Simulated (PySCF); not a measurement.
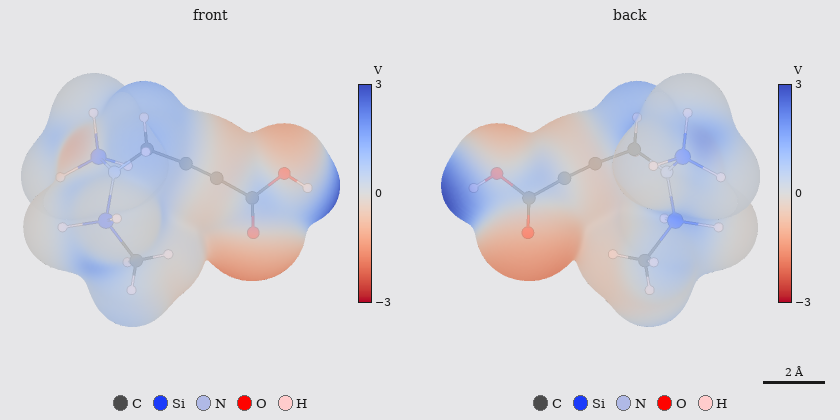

Figure. C5H11NO2Si2. The electrostatic potential painted on the density surface at 0.002 e/bohr³, seen from the front and from behind; red is negative and blue positive.

Geometry: GFN2-xTB.

These are results of PySCF, PBE0/pcSseg-1, SCF density, gas phase, non-relativistic, not measurements.

```xyz
21

C    -1.8006   -1.3819   -0.3413
Si   -1.9594    0.0108    0.9329
N    -0.7643    1.2708    0.7140
Si   -0.7706    2.3555   -0.6411
C     0.5031    1.1106    1.4008
C     1.3338    0.1095    0.7687
C     1.9335   -0.7493    0.1740
C     2.5746   -1.8155   -0.5396
O     1.9842   -2.6597   -1.1644
O     3.9100   -1.7737   -0.4359
H    -1.9788   -1.0073   -1.3461
H    -0.8097   -1.8286   -0.3324
H    -2.5215   -2.1715   -0.1522
H    -3.2509    0.6927    0.8235
H    -1.7463   -0.4811    2.3005
H    -2.1732    2.5944   -0.9567
H    -0.0932    3.5709   -0.1759
H    -0.0491    1.8161   -1.8001
H     1.0412    2.0644    1.4158
H     0.3263    0.8016    2.4378
H     4.3020   -2.5117   -0.9283
```

> Which sites attract a positive test charge, and which a negative one?

A positive charge is drawn to the negative regions and a negative charge to the positive ones. The most negative region (about −1.6 V, or −37 kcal/mol for a unit charge) lies over O9, the most positive (about +2.7 V, or +62 kcal/mol for a unit charge) over H21. O9 is a likely acceptor of a hydrogen bond.

The PBE0/pcSseg-1 NMR shielding run behind this (21 atoms in its input) needed 2.2 min (wall time) on one thread of Arm Neoverse N1, with a peak memory of 1.1 GiB. The host was shared with other jobs, which can slow a run.
